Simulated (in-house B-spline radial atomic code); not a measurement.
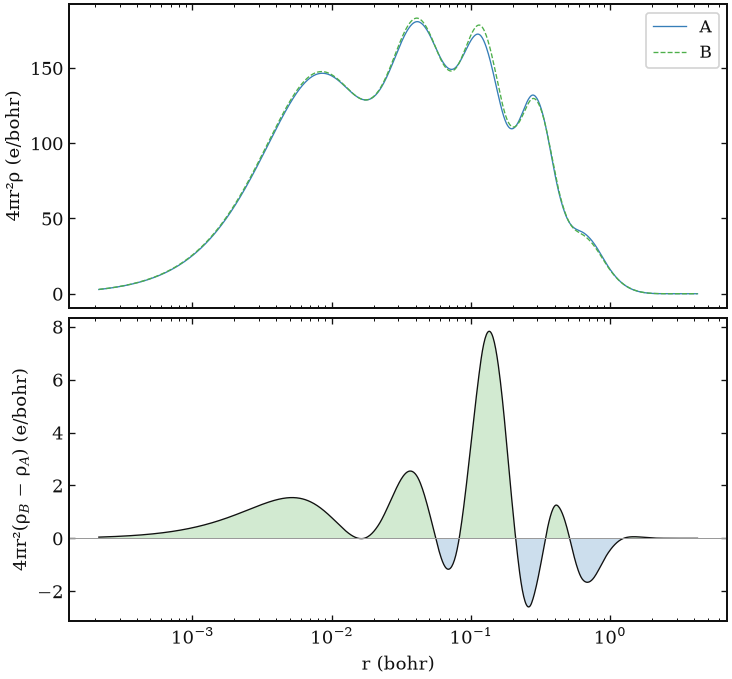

The Pu¹⁵⁺ ion was computed in two configurations: [Ne] 3s1 3p6 3d10 4s2 4p6 4d10 4f14 5s2 5p6 5d10 6s2; [Xe] 4f14 5d9 6s2 (5d3/2: 4, 5d5/2: 5). Computed with an in-house B-spline radial code: Dirac-Hartree-Fock, average of configuration, Fermi nucleus, basis-set limit.

The plot shows both radial densities and the radial density of run B less that of run A; on the logarithmic r axis, areas aren't charges.

**Assign A and B and describe the change of the density.**

A is [Ne] 3s1 3p6 3d10 4s2 4p6 4d10 4f14 5s2 5p6 5d10 6s2; B is [Xe] 4f14 5d9 6s2 (5d3/2: 4, 5d5/2: 5). B holds 0.82 electrons more than A where the difference is positive (most at r = 0.13 bohr) and 0.82 electrons fewer where it is negative (most at r = 0.26 bohr), with no net change. The energy of B less that of A is −5879 eV.

Time and hardware: two timed runs behind this took 0.85 s of wall time each, on one thread (processor not recorded).
